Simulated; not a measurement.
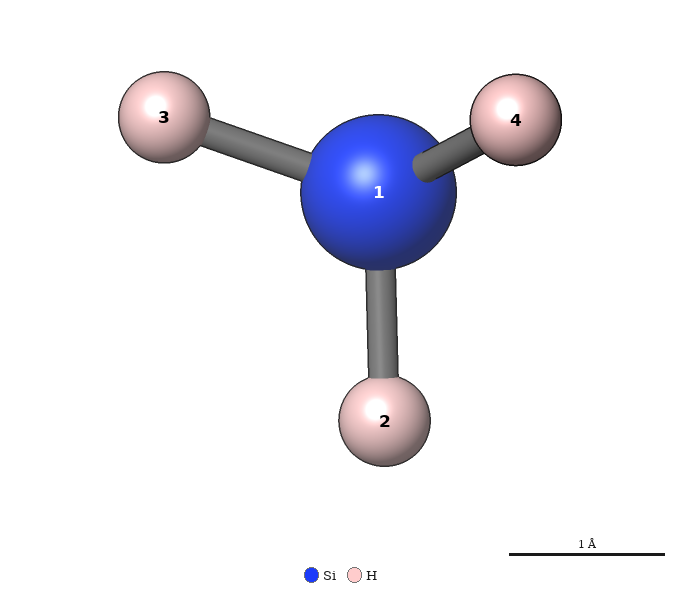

Orthographic view with a scale bar. Charge 0, doublet. The geometry was computed by an optimisation with PBE0-D4/def2-TZVP.

Write Cartesian coordinates in Å in the frame of the picture: x to the right, y up, z towards the viewer, origin at the mean of the atomic positions.

```xyz
4
SiH3
Si   0.12   0.13  -0.29
H    0.15  -1.35  -0.42
H   -1.28   0.62  -0.10
H    1.01   0.60   0.80
```

Cost: the PBE0-D4/def2-TZVP relaxation behind this (4 atoms in its input) took 1.1 s (wall time) on 4 threads of AMD EPYC 7R13. The host was shared with other jobs. The program was a development build.
